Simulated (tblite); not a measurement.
**Geometry relaxation of C2H9NSi**

- system: C2H9NSi, SMILES NCC[SiH3]
- method: GFN2-xTB geometry optimisation, gas phase (tblite 0.8.0)

It belongs to a series of runs on one base structure; here: H on C replaced by CH2SiH3.

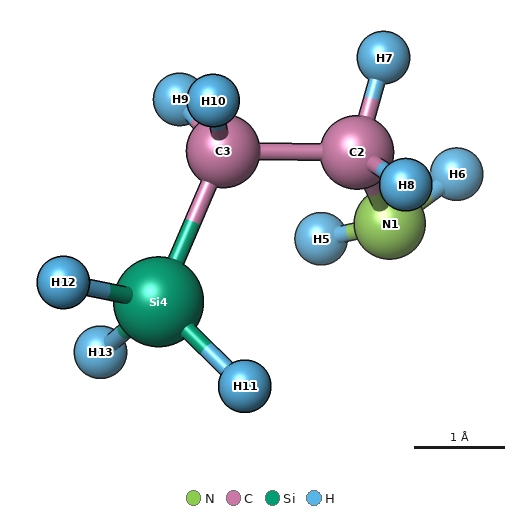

The input geometry (ball-and-stick view, seen at a tilt; atoms are numbered from 1 in the order of the input). Bond lengths as drawn: C–C 1.51 Å, C–H 1.11 to 1.12 Å, C–N 1.43 Å, C–Si 1.85 Å, H–N 1.03 to 1.06 Å and H–Si 1.46 to 1.49 Å.

Results in brief

```csv
quantity,value
outcome,converged
total energy,−367.3623 eV
hardware,"1 CPU thread, shared host"
peak memory,0.18 GiB
```

The input
```
{"job": {"kind": "relax", "xc": "GFN2-xTB", "basis": "xTB"}, "charge": 0, "multiplicity": 1}
N     -1.571500     0.775700    -0.243100
C     -1.015800    -0.527500    -0.031400
C      0.380800    -0.682600    -0.594700
Si     1.599100     0.524400     0.101600
H     -1.136700     1.313300    -1.011800
H     -2.584600     0.620400    -0.511900
H     -1.671500    -1.249900    -0.589600
H     -1.014900    -0.770200     1.062600
H      0.304100    -0.669300    -1.703300
H      0.712300    -1.700700    -0.259400
H      1.279200     0.931000     1.481900
H      2.876800    -0.238500     0.183700
H      1.838400     1.674400    -0.763500
```

The first line tells a small driver script what to run in tblite; the rest is the geometry in Å.

Run as:
```bash
OMP_NUM_THREADS=1 python <driver script> task.json out
```

Output
```
step      E/eV     max force
  0    -366.95997    2.147
  1    -367.10297    0.606
  2    -367.13459    0.528
  3    -367.17283    0.426
  4    -367.18947    0.336
  5    -367.20099    0.292
  6    -367.20893    0.251
  7    -367.21639    0.252
  8    -367.22117    0.184
  9    -367.22410    0.124
 10    -367.22648    0.139
 11    -367.22988    0.199
 12    -367.23521    0.251
 13    -367.24155    0.203
 14    -367.24689    0.204
 15    -367.25245    0.217
 16    -367.25974    0.297
 17    -367.26717    0.247
 18    -367.27375    0.243
 19    -367.27940    0.172
 20    -367.28491    0.296
 21    -367.29167    0.389
 22    -367.29903    0.419
 23    -367.28160    0.924
 24    -367.31040    0.227
 25    -367.31504    0.183
 26    -367.32618    0.251
 27    -367.32929    0.194
 28    -367.33461    0.159
 29    -367.33764    0.163
 30    -367.34105    0.170
 31    -367.34351    0.130
 32    -367.34526    0.100
 33    -367.34640    0.102
 34    -367.34819    0.120
 35    -367.34974    0.114
 36    -367.35074    0.067
 37    -367.35117    0.056
 38    -367.35151    0.048
 39    -367.35182    0.040
 40    -367.35215    0.040
 41    -367.35247    0.046
 42    -367.35278    0.047
 43    -367.35313    0.049
 44    -367.35360    0.064
 45    -367.35417    0.073
 46    -367.35477    0.077
 47    -367.35529    0.056
 48    -367.35573    0.052
 49    -367.35619    0.065
 50    -367.35680    0.077
 51    -367.35752    0.073
 52    -367.35818    0.066
 53    -367.35878    0.064
 54    -367.35940    0.055
 55    -367.36003    0.064
 56    -367.36056    0.051
 57    -367.36095    0.042
 58    -367.36131    0.047
 59    -367.36169    0.059
 60    -367.36201    0.049
 61    -367.36216    0.027
 62    -367.36221    0.013
 63    -367.36223    0.010
 64    -367.36225    0.011
 65    -367.36228    0.011
 66    -367.36229    0.010
```

Trajectory as extended XYZ (Å, eV, eV/Å), 17 of the 67 frames kept, from step=0 to step=66
```
13
Properties=species:S:1:pos:R:3:forces:R:3 step=0 energy=-366.95997
N    -1.5715    0.7757   -0.2431   -1.7610   1.0610  -0.6200
C    -1.0158   -0.5275   -0.0314   -0.3400  -1.0740  -0.4270
C     0.3808   -0.6826   -0.5947   -0.3960  -1.4160  -0.2110
Si    1.5991    0.5244    0.1016    1.3200   0.4710   0.7060
H    -1.1367    1.3133   -1.0118   -0.2120  -0.6710   0.4950
H    -2.5846    0.6204   -0.5119    1.4170   0.7170   0.4480
H    -1.6715   -1.2499   -0.5896    0.4020  -0.1560   0.7330
H    -1.0149   -0.7702    1.0626   -0.1520   0.1950  -0.7400
H     0.3041   -0.6693   -1.7033    0.2650  -0.0860   0.6200
H     0.7123   -1.7007   -0.2594   -0.1730   0.6220  -0.6380
H     1.2792    0.9310    1.4819   -0.0720  -0.0180  -0.2790
H     2.8768   -0.2385    0.1837   -0.1870   0.2330  -0.0420
H     1.8384    1.6744   -0.7635   -0.1110   0.1210  -0.0450
13
Properties=species:S:1:pos:R:3:forces:R:3 step=4 energy=-367.18947
N    -1.6008    0.7941   -0.2345    0.0320  -0.0470  -0.0820
C    -1.0408   -0.5414   -0.0586    0.0920  -0.0880   0.0520
C     0.3741   -0.7027   -0.5828    0.1210   0.1430   0.0130
Si    1.6516    0.5326    0.1242   -0.2630  -0.0340  -0.1520
H    -1.1433    1.2751   -0.9987    0.0940   0.0070  -0.1050
H    -2.5693    0.6802   -0.5021   -0.1950   0.2590   0.0870
H    -1.6701   -1.2948   -0.5429   -0.1330  -0.1870  -0.0400
H    -1.0350   -0.7551    1.0092   -0.1040  -0.0280   0.2650
H     0.3330   -0.6794   -1.6719    0.1640   0.0870  -0.0860
H     0.7098   -1.7013   -0.3072   -0.0210  -0.1270  -0.0500
H     1.2696    0.9356    1.4700   -0.0410   0.0670   0.0400
H     2.8892   -0.2282    0.1821    0.3040  -0.0370   0.0050
H     1.8276    1.6856   -0.7657   -0.0500  -0.0160   0.0530
13
Properties=species:S:1:pos:R:3:forces:R:3 step=8 energy=-367.22117
N    -1.5996    0.7848   -0.2487    0.0650  -0.0230  -0.0650
C    -1.0491   -0.5582   -0.0570   -0.0720   0.0080  -0.0050
C     0.3775   -0.7055   -0.5810   -0.0910  -0.1060  -0.0030
Si    1.6507    0.5249    0.1219    0.0970  -0.0580   0.0920
H    -1.1321    1.2595   -1.0125    0.0030  -0.0740  -0.0680
H    -2.5883    0.7432   -0.4801    0.1180  -0.0010   0.1070
H    -1.6821   -1.3314   -0.5289    0.0530   0.0870   0.0100
H    -1.0580   -0.7536    1.0243    0.0060  -0.0060  -0.0590
H     0.3694   -0.6643   -1.6736   -0.0420   0.0870   0.0100
H     0.7055   -1.7169   -0.3321   -0.0060  -0.0190   0.0160
H     1.2606    0.9471    1.4664    0.0110  -0.0030  -0.0500
H     2.9272   -0.2171    0.1811   -0.1020   0.1520  -0.0140
H     1.8140    1.6880   -0.7588   -0.0400  -0.0420   0.0300
13
Properties=species:S:1:pos:R:3:forces:R:3 step=12 energy=-367.23521
N    -1.5745    0.7806   -0.2658    0.0790   0.1310   0.1100
C    -1.0560   -0.5641   -0.0574    0.1400  -0.0010  -0.0250
C     0.3692   -0.7220   -0.5776    0.1410   0.1050   0.0330
Si    1.6486    0.5086    0.1325   -0.2230   0.0820  -0.0800
H    -1.1218    1.2312   -1.0499   -0.0170  -0.0720  -0.1400
H    -2.5727    0.7730   -0.4376    0.0210  -0.0120   0.0430
H    -1.6848   -1.3326   -0.5280   -0.1010  -0.0470  -0.0810
H    -1.0688   -0.7555    1.0225   -0.0090  -0.0020   0.0110
H     0.3715   -0.6339   -1.6692   -0.0730  -0.0760   0.0650
H     0.6990   -1.7348   -0.3407   -0.0360  -0.0310  -0.0610
H     1.2578    0.9532    1.4592   -0.0370   0.0030   0.1380
H     2.9339   -0.1770    0.1779    0.1580  -0.0850   0.0150
H     1.7942    1.6738   -0.7450   -0.0440   0.0050  -0.0280
13
Properties=species:S:1:pos:R:3:forces:R:3 step=16 energy=-367.25974
N    -1.5067    0.8001   -0.2744    0.0190  -0.1270  -0.1130
C    -1.0480   -0.5697   -0.0636   -0.1040  -0.0080   0.0740
C     0.3760   -0.7394   -0.5666   -0.0970  -0.0860  -0.0450
Si    1.6217    0.5024    0.1495    0.2570   0.0730   0.1290
H    -1.1221    1.1569   -1.1451   -0.1380  -0.0410   0.0110
H    -2.5199    0.8168   -0.3504    0.0930   0.1130   0.0700
H    -1.7025   -1.3266   -0.5451    0.1020   0.1780  -0.0050
H    -1.0863   -0.7592    1.0138   -0.0150  -0.0170   0.0580
H     0.3527   -0.6078   -1.6486    0.0840  -0.1330  -0.1380
H     0.6818   -1.7680   -0.3714    0.0640   0.0280  -0.0220
H     1.2436    0.9590    1.4817   -0.0280  -0.0720   0.0350
H     2.9598   -0.1210    0.1766   -0.1660  -0.0230   0.0350
H     1.7455    1.6571   -0.7354   -0.0700   0.1150  -0.0900
13
Properties=species:S:1:pos:R:3:forces:R:3 step=21 energy=-367.29167
N    -1.4300    0.8035   -0.3075   -0.0320   0.1560   0.0350
C    -1.0403   -0.5726   -0.0613    0.1230   0.0020  -0.0840
C     0.3837   -0.7624   -0.5653    0.1180   0.0500  -0.0170
Si    1.6159    0.5151    0.1741   -0.3310  -0.0260  -0.2030
H    -1.1679    1.0543   -1.2564   -0.1170   0.0250   0.0260
H    -2.4363    0.9124   -0.2206    0.0690   0.0610   0.0440
H    -1.7059   -1.2869   -0.5683   -0.0790  -0.1700  -0.0420
H    -1.1111   -0.7654    1.0152    0.0620   0.0560  -0.0440
H     0.3619   -0.6259   -1.6525    0.0640  -0.0340   0.0520
H     0.6887   -1.7971   -0.4055    0.0680   0.0560   0.1480
H     1.2196    0.9370    1.5164    0.0050  -0.0680  -0.0470
H     2.9528   -0.0779    0.1918    0.0640  -0.0890   0.0350
H     1.6646    1.6663   -0.7392   -0.0150  -0.0190   0.0970
13
Properties=species:S:1:pos:R:3:forces:R:3 step=25 energy=-367.31504
N    -1.4028    0.8135   -0.3215    0.1650   0.0440   0.0650
C    -1.0279   -0.5680   -0.0728   -0.0600  -0.0570  -0.0610
C     0.3955   -0.7701   -0.5708   -0.0580  -0.0380  -0.0300
Si    1.5888    0.5189    0.1625   -0.0170  -0.0030   0.0030
H    -1.2166    1.0158   -1.2961   -0.0770   0.1330  -0.0940
H    -2.3896    0.9681   -0.1523   -0.0360   0.0010   0.0620
H    -1.7036   -1.2759   -0.5784   -0.0660  -0.1520  -0.0500
H    -1.1094   -0.7596    1.0020    0.1090   0.0580  -0.0150
H     0.3834   -0.6525   -1.6569    0.0300  -0.0260  -0.0460
H     0.7144   -1.7954   -0.3896    0.0040   0.0010   0.1540
H     1.2115    0.9050    1.5161   -0.0650  -0.0060   0.0340
H     2.9279   -0.0746    0.2082    0.0670  -0.0430  -0.0260
H     1.6242    1.6753   -0.7292    0.0040   0.0880   0.0040
13
Properties=species:S:1:pos:R:3:forces:R:3 step=29 energy=-367.33764
N    -1.3688    0.8242   -0.3408   -0.1220  -0.0710   0.0820
C    -1.0257   -0.5700   -0.1015    0.1020   0.0170  -0.0330
C     0.3994   -0.7849   -0.5862    0.1050   0.0530   0.0230
Si    1.5685    0.5281    0.1517   -0.0580   0.0080  -0.0410
H    -1.2937    1.0182   -1.3316    0.0260   0.0580  -0.1220
H    -2.3297    1.0184   -0.0707    0.0820  -0.0190   0.0550
H    -1.7099   -1.2849   -0.5946   -0.0290   0.0430   0.0250
H    -1.0772   -0.7416    0.9782   -0.0320  -0.0140  -0.0360
H     0.4161   -0.7053   -1.6769    0.0030  -0.1060   0.0540
H     0.7440   -1.7861   -0.3269   -0.1110  -0.0150  -0.0340
H     1.1853    0.8634    1.5180   -0.0690   0.0370   0.0280
H     2.8995   -0.0881    0.2173    0.0730   0.0400  -0.0710
H     1.5879    1.7092   -0.7150    0.0320  -0.0300   0.0710
13
Properties=species:S:1:pos:R:3:forces:R:3 step=33 energy=-367.34640
N    -1.3548    0.8208   -0.3619    0.0340   0.0710   0.0280
C    -1.0175   -0.5709   -0.1180   -0.0450   0.0180   0.0300
C     0.4098   -0.7929   -0.5872   -0.0510  -0.0780  -0.0120
Si    1.5591    0.5301    0.1553    0.0330  -0.0310   0.0320
H    -1.3239    1.0150   -1.3587   -0.0640  -0.0050   0.0790
H    -2.2818    1.0453   -0.0144    0.0330  -0.0140  -0.0690
H    -1.7173   -1.2816   -0.5978    0.0610   0.0220  -0.0300
H    -1.0732   -0.7374    0.9612   -0.0250  -0.0010   0.0240
H     0.4304   -0.7379   -1.6766    0.0490  -0.0360  -0.0230
H     0.7315   -1.7964   -0.3132   -0.0010  -0.0350   0.0010
H     1.1575    0.8567    1.5236   -0.0160  -0.0030  -0.0450
H     2.9053   -0.0684    0.2042   -0.0270   0.0740  -0.0340
H     1.5705    1.7181   -0.6955    0.0180   0.0170   0.0210
13
Properties=species:S:1:pos:R:3:forces:R:3 step=37 energy=-367.35117
N    -1.3374    0.8310   -0.3655   -0.0120  -0.0220   0.0250
C    -1.0133   -0.5662   -0.1249    0.0020  -0.0060  -0.0070
C     0.4125   -0.8083   -0.5898    0.0180  -0.0050   0.0240
Si    1.5499    0.5259    0.1546    0.0070   0.0070  -0.0300
H    -1.3596    1.0163   -1.3632    0.0250  -0.0030   0.0100
H    -2.2501    1.0616    0.0122   -0.0100   0.0180  -0.0010
H    -1.7110   -1.2725   -0.6089   -0.0320   0.0220  -0.0410
H    -1.0749   -0.7344    0.9544   -0.0050   0.0030  -0.0070
H     0.4521   -0.7748   -1.6803   -0.0140   0.0080   0.0160
H     0.7247   -1.8098   -0.2982    0.0110  -0.0320   0.0280
H     1.1346    0.8481    1.5179   -0.0050  -0.0200   0.0000
H     2.9041   -0.0441    0.1884    0.0300   0.0180   0.0000
H     1.5640    1.7277   -0.6755   -0.0150   0.0120  -0.0170
13
Properties=species:S:1:pos:R:3:forces:R:3 step=41 energy=-367.35247
N    -1.3349    0.8302   -0.3613    0.0060   0.0210  -0.0210
C    -1.0144   -0.5682   -0.1245   -0.0090  -0.0040  -0.0010
C     0.4138   -0.8149   -0.5843   -0.0150   0.0050  -0.0010
Si    1.5517    0.5249    0.1519    0.0020   0.0060   0.0080
H    -1.3537    1.0139   -1.3597    0.0260   0.0180   0.0200
H    -2.2487    1.0653    0.0122    0.0140  -0.0080   0.0010
H    -1.7154   -1.2647   -0.6197    0.0060  -0.0020   0.0090
H    -1.0808   -0.7363    0.9541   -0.0200  -0.0350  -0.0060
H     0.4505   -0.7741   -1.6748    0.0070  -0.0300   0.0130
H     0.7224   -1.8202   -0.2950   -0.0010   0.0450   0.0070
H     1.1313    0.8451    1.5151    0.0110  -0.0220  -0.0130
H     2.9140   -0.0294    0.1837   -0.0050   0.0090  -0.0020
H     1.5600    1.7288   -0.6766   -0.0230  -0.0040  -0.0160
13
Properties=species:S:1:pos:R:3:forces:R:3 step=45 energy=-367.35417
N    -1.3236    0.8358   -0.3596    0.0370  -0.0170   0.0600
C    -1.0142   -0.5678   -0.1322   -0.0100   0.0210   0.0040
C     0.4159   -0.8215   -0.5805   -0.0050   0.0170  -0.0100
Si    1.5472    0.5299    0.1426   -0.0030  -0.0090  -0.0060
H    -1.3583    1.0243   -1.3548    0.0370   0.0230  -0.0510
H    -2.2282    1.0758    0.0304   -0.0200   0.0120   0.0120
H    -1.7192   -1.2506   -0.6384    0.0100  -0.0340   0.0030
H    -1.0881   -0.7473    0.9438   -0.0310  -0.0130   0.0000
H     0.4597   -0.8081   -1.6696    0.0130  -0.0050  -0.0400
H     0.7270   -1.8168   -0.2664   -0.0010  -0.0150   0.0170
H     1.1227    0.8198    1.5085    0.0070   0.0250   0.0380
H     2.9153   -0.0118    0.1767   -0.0140   0.0150  -0.0220
H     1.5394    1.7385   -0.6795   -0.0190  -0.0210  -0.0040
13
Properties=species:S:1:pos:R:3:forces:R:3 step=50 energy=-367.35680
N    -1.3152    0.8367   -0.3411   -0.0190   0.0270  -0.0550
C    -1.0211   -0.5718   -0.1319   -0.0010  -0.0120  -0.0200
C     0.4124   -0.8264   -0.5736    0.0010  -0.0370   0.0060
Si    1.5457    0.5295    0.1382   -0.0200   0.0130   0.0310
H    -1.3111    1.0467   -1.3359    0.0200  -0.0090   0.0740
H    -2.2326    1.0772    0.0208    0.0180  -0.0020  -0.0040
H    -1.7218   -1.2476   -0.6553    0.0070   0.0120  -0.0190
H    -1.1181   -0.7704    0.9397    0.0380   0.0140  -0.0110
H     0.4613   -0.8214   -1.6647    0.0000  -0.0200   0.0340
H     0.7208   -1.8191   -0.2466    0.0070  -0.0010  -0.0190
H     1.1299    0.8150    1.5094    0.0220   0.0220   0.0050
H     2.9280    0.0217    0.1556   -0.0490  -0.0190  -0.0190
H     1.5176    1.7302   -0.6937   -0.0240   0.0110  -0.0030
13
Properties=species:S:1:pos:R:3:forces:R:3 step=54 energy=-367.35940
N    -1.2955    0.8426   -0.3263    0.0110  -0.0270   0.0330
C    -1.0209   -0.5747   -0.1448   -0.0240   0.0000   0.0200
C     0.4151   -0.8421   -0.5676   -0.0260   0.0210   0.0280
Si    1.5252    0.5382    0.1353   -0.0050  -0.0100  -0.0330
H    -1.2773    1.0736   -1.3129    0.0090   0.0220  -0.0450
H    -2.2125    1.0875    0.0340    0.0280  -0.0060  -0.0120
H    -1.7215   -1.2302   -0.6909   -0.0260   0.0030  -0.0140
H    -1.1332   -0.7881    0.9214    0.0130  -0.0200   0.0210
H     0.4702   -0.8700   -1.6572    0.0480   0.0120   0.0240
H     0.7235   -1.8227   -0.2078    0.0030  -0.0180  -0.0250
H     1.1358    0.8038    1.5183    0.0030   0.0360  -0.0170
H     2.9129    0.0499    0.1247   -0.0020  -0.0270  -0.0060
H     1.4737    1.7328   -0.7051   -0.0320   0.0140   0.0280
13
Properties=species:S:1:pos:R:3:forces:R:3 step=58 energy=-367.36131
N    -1.2841    0.8407   -0.3200    0.0210   0.0150  -0.0200
C    -1.0263   -0.5803   -0.1472    0.0230  -0.0070  -0.0100
C     0.4118   -0.8511   -0.5587    0.0280  -0.0180  -0.0170
Si    1.5142    0.5387    0.1335    0.0150   0.0130   0.0120
H    -1.2505    1.0850   -1.3051   -0.0120  -0.0210   0.0400
H    -2.1992    1.0966    0.0365    0.0200  -0.0090  -0.0210
H    -1.7272   -1.2250   -0.7073   -0.0130   0.0130   0.0320
H    -1.1409   -0.8002    0.9181   -0.0320  -0.0210  -0.0170
H     0.4855   -0.8815   -1.6467   -0.0130   0.0250  -0.0180
H     0.7218   -1.8330   -0.2030   -0.0100   0.0050   0.0290
H     1.1424    0.8160    1.5190   -0.0020   0.0130  -0.0160
H     2.9055    0.0602    0.1049   -0.0050  -0.0240  -0.0020
H     1.4428    1.7343   -0.7030   -0.0200   0.0170   0.0070
13
Properties=species:S:1:pos:R:3:forces:R:3 step=62 energy=-367.36221
N    -1.2712    0.8414   -0.3169   -0.0050  -0.0020   0.0030
C    -1.0245   -0.5828   -0.1503   -0.0070   0.0040   0.0020
C     0.4143   -0.8569   -0.5567   -0.0110   0.0020  -0.0010
Si    1.5090    0.5420    0.1322   -0.0020  -0.0050  -0.0050
H    -1.2415    1.0867   -1.3011    0.0080  -0.0100   0.0020
H    -2.1852    1.1007    0.0395    0.0050   0.0020   0.0040
H    -1.7321   -1.2171   -0.7132    0.0090  -0.0010  -0.0060
H    -1.1494   -0.8105    0.9121   -0.0010   0.0000  -0.0010
H     0.4908   -0.8874   -1.6447   -0.0070  -0.0030  -0.0020
H     0.7217   -1.8363   -0.1927    0.0060   0.0070   0.0020
H     1.1444    0.8211    1.5184   -0.0080   0.0070   0.0020
H     2.8989    0.0608    0.0955    0.0070  -0.0050  -0.0030
H     1.4204    1.7389   -0.7011    0.0040   0.0050   0.0050
13
Properties=species:S:1:pos:R:3:forces:R:3 step=66 energy=-367.36229
N    -1.2702    0.8410   -0.3161    0.0060  -0.0010   0.0010
C    -1.0253   -0.5830   -0.1501    0.0040  -0.0070   0.0000
C     0.4133   -0.8570   -0.5567    0.0090   0.0020   0.0010
Si    1.5084    0.5416    0.1317    0.0030   0.0060   0.0030
H    -1.2388    1.0845   -1.3005    0.0000   0.0040  -0.0020
H    -2.1831    1.1024    0.0408   -0.0050   0.0050   0.0000
H    -1.7312   -1.2166   -0.7154   -0.0040  -0.0040  -0.0030
H    -1.1510   -0.8117    0.9117   -0.0020  -0.0030   0.0040
H     0.4894   -0.8885   -1.6448   -0.0060  -0.0030   0.0020
H     0.7227   -1.8354   -0.1916    0.0000   0.0010  -0.0010
H     1.1431    0.8227    1.5180   -0.0020   0.0000  -0.0090
H     2.8993    0.0606    0.0939   -0.0100   0.0000  -0.0020
H     1.4188    1.7401   -0.6998    0.0060   0.0000   0.0040
```

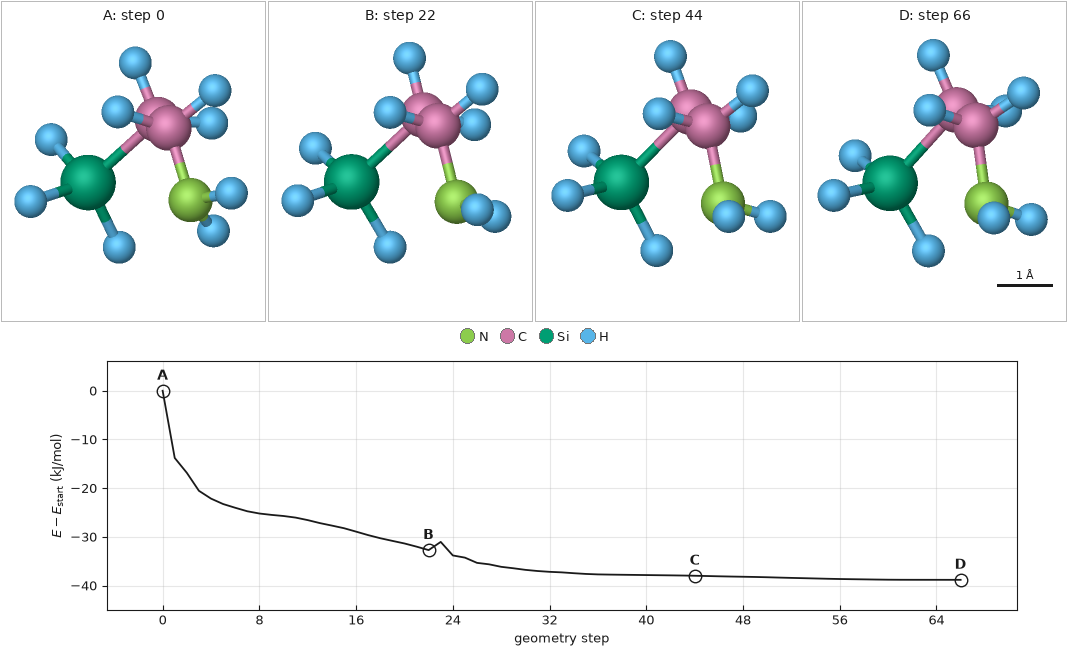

Frames of the relaxation (ball-and-stick view, seen at a tilt) above the curves, on which the letters mark them (steps are counted from 0).

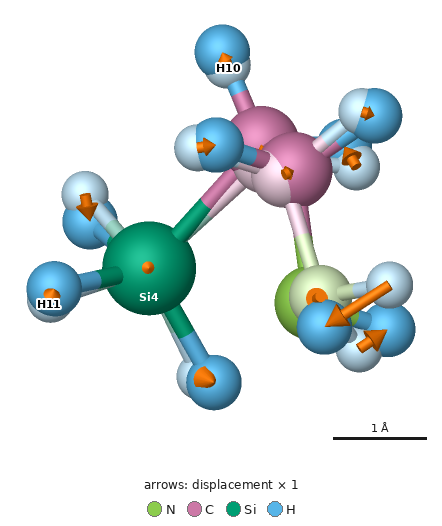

Start (faint) and end (solid) with the displacements as orange arrows, at true length (ball-and-stick view, seen at a tilt). The two geometries are laid on each other by the best rigid fit. Over 66 geometry steps the energy falls by 38.8 kJ/mol. Largest force component: 1.8 eV/Å at the start, 0.01 eV/Å at the end. H6 moves most after the best rigid fit: 0.84 Å. By element the largest moves are H 0.84 Å, N 0.32 Å, C 0.18 Å, Si 0.09 Å. Among the contacts that change: C3–Si4 1.851 → 1.905 Å, N1–H6 1.060 → 1.014 Å, C2–H8 1.121 → 1.093 Å, N1–C2 1.432 → 1.454 Å. Among the angles that change: N1–C2–H7 106.6° → 113.3°, N1–C2–C3 113.3° → 107.8°, Si4–C3–H10 106.5° → 112.0°. (Atoms are counted from 1 in the order of the input.)

Cost: the GFN2-xTB geometry optimisation behind this (13 atoms in its input) took 0.47 s of wall time on one thread of Arm Neoverse N1. The machine was shared with other jobs, which can slow a run.
